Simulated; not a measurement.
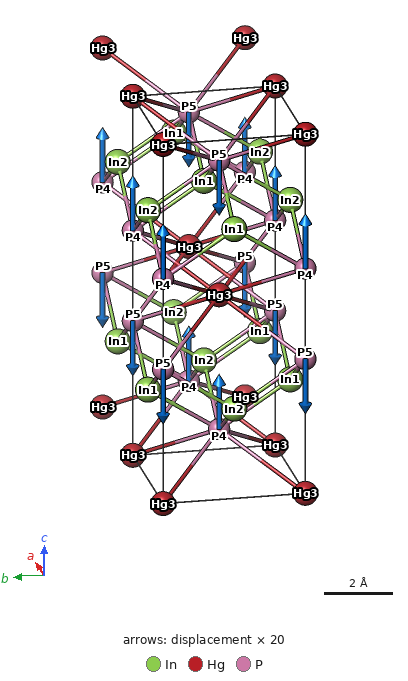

This is a relaxation of crystalline In2HgP2 (built on the ThCr2Si2 type) (coarse preliminary run). The starting structure is drawn; blue arrows show the displacements (the part carried along by the change of the cell is left out), magnified 20 times.

The picture is a ball-and-stick view of the conventional cell (2 times the calculation's cell), repeated 2 × 1 × 1 with one cell outlined, seen from a free direction. Lengths and directions refer to the drawn axes.

Case: ThCr2Si2 type (I4/mmm, No. 139).

These are results of DFT PBE, scalar-relativistic, plane waves, PAW, not measurements. Settings: plane-wave cutoff 420 eV; k-point mesh 6 × 6 × 6; occupations gaussian; smearing width 0.1 eV; no spin polarisation; cell and atoms relaxed; force threshold 0.04 eV/Å; at most 70 steps.

Question: Which element moves most?

Answer: Phosphorus: up to 0.088 Å, against 0.000 Å for mercury.

Question: What happened in the run?

Answer: The largest moves relative to the cell, 0.088 Å, are those of P4 and P5. P5 goes along −c. Hg and In stay in place. Cell: a = b 4.320 → 4.610 Å (+6.7 %), c 11.336 → 12.227 Å (+7.9 %). Volume +22.8 %. Some distances before and after: P4–P5 2.857 → 3.257 Å, Hg3–P4 3.372 → 3.644 Å, In1–P4 2.577 → 2.712 Å. Among the angles between lasting bonds that change: In1–P5–In1 113.9° → 116.4°, P4–In1–P4 113.9° → 116.4°. The space group stays I4/mmm (No. 139). After 5 accepted moves (6 points after the start) the energy has fallen by 146 meV per atom. Largest force component: 0.98 eV/Å at the start, 0.011 eV/Å at the end. The pressure goes from 13.09 to 0.03 GPa. At 1 point the geometry stayed and the basis and grid were re-selected for the new cell (energy shift of 1.9 meV per atom at most each time).

The PBE cell relaxation behind this (5 atoms in its input) took 54 s (wall time) on one thread of Arm Neoverse V1, with a peak memory of 0.45 GiB. Command: `dft run input.yaml --threads 1 --pin off --max-ram 2560MiB --backend cpu --events-out ev --progress --plain --runs-dir out`. The host was shared, so the time is rough. The program was a development build.
